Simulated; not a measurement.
# Nudged elastic band of AlNH$_{5}$ClO$_{2}$ (part 2 of 2)

AlNH$_{5}$ClO$_{2}$; RHF/def2-SVP. It belongs to a series of runs on one base structure; here: band between the two ends.

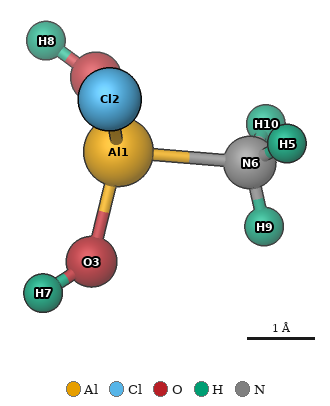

The input geometry (ball-and-stick view, seen at a tilt; atoms are numbered from 1 in the order of the input). Sticks mark near contacts.

## The last band as extended XYZ, continued
```
10
Properties=species:S:1:pos:R:3:forces:R:3 image=7 energy=-24715.58634
Al   -0.2638   -0.4179    0.2954    0.0098  -0.0029  -0.0125
Cl    2.3124    0.5156   -0.0708    0.0039   0.0001   0.0020
O    -0.2922   -1.9868   -0.3140    0.0026   0.0067   0.0226
O    -0.5744   -0.0688    1.9068   -0.0137  -0.0093   0.0106
H     1.1973    0.9626   -0.7630   -0.0049  -0.0013  -0.0006
N    -0.3839    0.8808   -0.9993   -0.0003   0.0024  -0.0024
H    -0.1925   -2.8023    0.1439   -0.0033  -0.0021  -0.0142
H    -0.3272    0.5774    2.5403    0.0075   0.0064  -0.0054
H    -0.6201    0.5916   -1.9340   -0.0007   0.0000   0.0000
H    -0.8558    1.7476   -0.8055   -0.0007  -0.0001  -0.0003
10
Properties=species:S:1:pos:R:3:forces:R:3 image=8 energy=-24715.66726
Al   -0.4211   -0.4391    0.2848   -0.0640  -0.0199   0.0128
Cl    2.5217    0.6195   -0.1302    0.1098   0.0066  -0.0055
O    -0.3372   -2.0139   -0.2977   -0.0137  -0.0087  -0.0098
O    -0.5593   -0.1144    1.9253    0.0008  -0.0127   0.0054
H     1.4436    0.9633   -0.7679    0.0571   0.0487  -0.0032
N    -0.5163    0.8422   -0.9685   -0.0428  -0.0047   0.0099
H    -0.1907   -2.8210    0.1611   -0.0020  -0.0096   0.0123
H    -0.3782    0.5979    2.5085   -0.0152   0.0066  -0.0130
H    -0.6888    0.6034   -1.9284   -0.0214  -0.0063  -0.0075
H    -0.8740    1.7620   -0.7871   -0.0084   0.0000  -0.0012
10
Properties=species:S:1:pos:R:3:forces:R:3 image=9 energy=-24715.69475
Al   -0.4883   -0.4778    0.3052   -0.0004   0.0133   0.0038
Cl    2.7357    0.7864   -0.3058    0.0040   0.0086  -0.0170
O    -0.3909   -2.0525   -0.2718   -0.0098  -0.0049  -0.0147
O    -0.5859   -0.1636    1.9510   -0.0070  -0.0107   0.0000
H     1.5705    1.0080   -0.8112    0.0173   0.0096   0.0120
N    -0.5307    0.8148   -0.9260   -0.0069  -0.0064   0.0024
H    -0.2641   -2.8616    0.1894   -0.0008  -0.0133   0.0112
H    -0.5325    0.5911    2.5061   -0.0018   0.0073  -0.0003
H    -0.6797    0.6022   -1.8958    0.0011  -0.0023   0.0003
H    -0.8341    1.7529   -0.7412    0.0043  -0.0012   0.0022
10
Properties=species:S:1:pos:R:3:forces:R:3 image=10 energy=-24715.69859
Al   -0.5283   -0.5207    0.3247   -0.0048   0.0160  -0.0179
Cl    2.8521    1.0396   -0.4670   -0.0009  -0.0009   0.0007
O    -0.4802   -2.0986   -0.2495    0.0026  -0.0047   0.0023
O    -0.6326   -0.2048    1.9696    0.0016  -0.0006   0.0025
H     1.6137    1.0672   -0.8196   -0.0006   0.0014  -0.0009
N    -0.4778    0.7768   -0.8991    0.0044  -0.0229   0.0260
H    -0.4166   -2.9137    0.2149   -0.0003   0.0031  -0.0016
H    -0.5835    0.5539    2.5200    0.0005   0.0007  -0.0004
H    -0.5967    0.5750   -1.8751   -0.0015   0.0016  -0.0087
H    -0.7503    1.7251   -0.7189   -0.0009   0.0061  -0.0019
```

The run was set up as follows.

## Input file
```yaml
crystal:
  periodic: [false, false, false]
  atoms:
    - { symbol: Al, position_ang: [0.278696, -0.353135, 0.435915] }
    - { symbol: Cl, position_ang: [2.424189, -0.189916, 0.531757] }
    - { symbol: O, position_ang: [-0.309674, -1.797453, -0.260428] }
    - { symbol: O, position_ang: [-0.572917, 0.429992, 1.692778] }
    - { symbol: H, position_ang: [0.542688, 1.354981, -1.467945] }
    - { symbol: "N", position_ang: [-0.249374, 0.901945, -1.03983] }
    - { symbol: H, position_ang: [-0.040208, -2.684749, -0.107812] }
    - { symbol: H, position_ang: [-0.466366, 0.347718, 2.622828] }
    - { symbol: H, position_ang: [-0.746108, 0.381842, -1.747202] }
    - { symbol: H, position_ang: [-0.861028, 1.608676, -0.660161] }
basis:
  gaussian: { orbitals: def2-SVP }
hamiltonian:
  xc: hf
neb:
  order_check: false
  images: 9
  f_tol: 0.05
  max_iterations: 60
  final_atoms:
    - { symbol: Al, position_ang: [-0.5283467, -0.52069234, 0.32468302] }
    - { symbol: Cl, position_ang: [2.8521089, 1.03963767, -0.46701513] }
    - { symbol: O, position_ang: [-0.48017776, -2.09858774, -0.24948177] }
    - { symbol: O, position_ang: [-0.63256088, -0.20481463, 1.96958342] }
    - { symbol: H, position_ang: [1.61370117, 1.06722706, -0.81962801] }
    - { symbol: "N", position_ang: [-0.47777668, 0.77679813, -0.89907309] }
    - { symbol: H, position_ang: [-0.41657509, -2.91365646, 0.21491354] }
    - { symbol: H, position_ang: [-0.58351991, 0.55387563, 2.51996967] }
    - { symbol: H, position_ang: [-0.59665556, 0.57503799, -1.8751405] }
    - { symbol: H, position_ang: [-0.75029948, 1.7250757, -0.71891116] }
  initial_path:
    images:
      - { positions_ang: [[0.278696, -0.353135, 0.435915], [2.424189, -0.189916, 0.531757], [-0.309674, -1.797453, -0.260428], [-0.572917, 0.429992, 1.692778], [0.542688, 1.354981, -1.467945], [-0.249374, 0.901945, -1.03983], [-0.040208, -2.684749, -0.107812], [-0.466366, 0.347718, 2.622828], [-0.746108, 0.381842, -1.747202], [-0.861028, 1.608676, -0.660161]] }
      - { positions_ang: [[0.2147671, -0.38495372, 0.46334934], [2.40371137, -0.07409381, 0.41670194], [-0.28570034, -1.84368666, -0.21085723], [-0.55701029, 0.36120702, 1.75967855], [0.61630544, 1.27299423, -1.36012348], [-0.28202093, 0.90757987, -1.05136113], [-0.06887612, -2.73185894, -0.15106333], [-0.48047424, 0.40443161, 2.65778795], [-0.72096402, 0.42763007, -1.8038556], [-0.83983996, 1.66065132, -0.72035701]] }
      - { positions_ang: [[0.15083819, -0.41677243, 0.49078368], [2.38323374, 0.04172839, 0.30164687], [-0.26172667, -1.88992032, -0.16128646], [-0.54110359, 0.29242204, 1.82657911], [0.68992287, 1.19100745, -1.25230195], [-0.31466787, 0.91321475, -1.06289226], [-0.09754423, -2.77896888, -0.19431466], [-0.49458249, 0.46114522, 2.6927479], [-0.69582003, 0.47341814, -1.8605092], [-0.81865193, 1.71262665, -0.78055303]] }
      - { positions_ang: [[0.08690929, -0.44859115, 0.51821802], [2.36275611, 0.15755058, 0.18659181], [-0.23775301, -1.93615399, -0.1117157], [-0.52519688, 0.22363706, 1.89347966], [0.76354031, 1.10902068, -1.14448043], [-0.3473148, 0.91884962, -1.07442339], [-0.12621235, -2.82607882, -0.23756599], [-0.50869073, 0.51785883, 2.72770785], [-0.67067605, 0.51920621, -1.9171628], [-0.79746389, 1.76460197, -0.84074904]] }
      - { positions_ang: [[0.02298038, -0.48040987, 0.54565237], [2.34227848, 0.27337277, 0.07153675], [-0.21377935, -1.98238765, -0.06214493], [-0.50929017, 0.15485208, 1.96038022], [0.83715775, 1.02703391, -1.0366589], [-0.37996173, 0.9244845, -1.08595452], [-0.15488046, -2.87318876, -0.28081732], [-0.52279897, 0.57457245, 2.7626678], [-0.64553207, 0.56499428, -1.9738164], [-0.77627585, 1.8165773, -0.90094505]] }
      - { positions_ang: [[-0.04094852, -0.51222858, 0.57308671], [2.32180084, 0.38919496, -0.04351832], [-0.18980569, -2.02862131, -0.01257416], [-0.49338346, 0.0860671, 2.02728077], [0.91077519, 0.94504714, -0.92883738], [-0.41260867, 0.93011937, -1.09748565], [-0.18354858, -2.9202987, -0.32406865], [-0.53690722, 0.63128606, 2.79762774], [-0.62038808, 0.61078235, -2.03047], [-0.75508782, 1.86855262, -0.96114107]] }
      - { positions_ang: [[-0.13842816, -0.51392133, 0.52340597], [2.42786246, 0.5192835, -0.12821768], [-0.2478801, -2.0426146, -0.05995568], [-0.52121895, 0.02789075, 2.0157413], [1.05136038, 0.96948312, -0.90699551], [-0.42564227, 0.89945512, -1.05780314], [-0.23015388, -2.91897025, -0.21627221], [-0.54622976, 0.61580397, 2.74209613], [-0.61564158, 0.60363348, -1.9994041], [-0.75413015, 1.83985724, -0.91269508]] }
      - { positions_ang: [[-0.2359078, -0.51561409, 0.47372523], [2.53392407, 0.64937204, -0.21291704], [-0.30595451, -2.05660788, -0.1073372], [-0.54905443, -0.03028559, 2.00420183], [1.19194558, 0.99391911, -0.88515363], [-0.43867587, 0.86879088, -1.01812063], [-0.27675918, -2.91764181, -0.10847577], [-0.5555523, 0.60032189, 2.68656451], [-0.61089507, 0.59648461, -1.9683382], [-0.75317248, 1.81116185, -0.8642491]] }
      - { positions_ang: [[-0.33338743, -0.51730684, 0.42404449], [2.63998568, 0.77946058, -0.2976164], [-0.36402893, -2.07060117, -0.15471872], [-0.57688992, -0.08846194, 1.99266236], [1.33253078, 1.01835509, -0.86331176], [-0.45170948, 0.83812663, -0.97843811], [-0.32336449, -2.91631336, -0.00067934], [-0.56487484, 0.5848398, 2.6310329], [-0.60614857, 0.58933574, -1.9372723], [-0.75221482, 1.78246647, -0.81580312]] }
      - { positions_ang: [[-0.43086707, -0.51899959, 0.37436375], [2.74604729, 0.90954912, -0.38231576], [-0.42210334, -2.08459445, -0.20210024], [-0.6047254, -0.14663828, 1.98112289], [1.47311598, 1.04279107, -0.84146988], [-0.46474308, 0.80746238, -0.9387556], [-0.36996979, -2.91498491, 0.1071171], [-0.57419737, 0.56935771, 2.57550128], [-0.60140207, 0.58218687, -1.9062064], [-0.75125715, 1.75377108, -0.76735714]] }
      - { positions_ang: [[-0.5283467, -0.52069234, 0.32468302], [2.8521089, 1.03963767, -0.46701513], [-0.48017776, -2.09858774, -0.24948177], [-0.63256088, -0.20481463, 1.96958342], [1.61370117, 1.06722706, -0.81962801], [-0.47777668, 0.77679813, -0.89907309], [-0.41657509, -2.91365646, 0.21491354], [-0.58351991, 0.55387563, 2.51996967], [-0.59665556, 0.57503799, -1.8751405], [-0.75029948, 1.7250757, -0.71891116]] }
```

Command:
```bash
dft run input.yaml --threads 2 --pin off --max-ram 3072MiB --backend cpu --events-out ev --progress --plain --runs-dir out
```

## Summary

- outcome: converged
- highest image above the start: 2.345 eV
- highest image above the end: 0.112 eV
- hardware: 2 threads of Arm Neoverse V1, 24 GiB of memory available, shared host
- wall time: 3.7 min (CPU time 6.9 min)
- peak memory: 0.2 GiB

Whether the highest image is a saddle point, and of what order, was not checked.
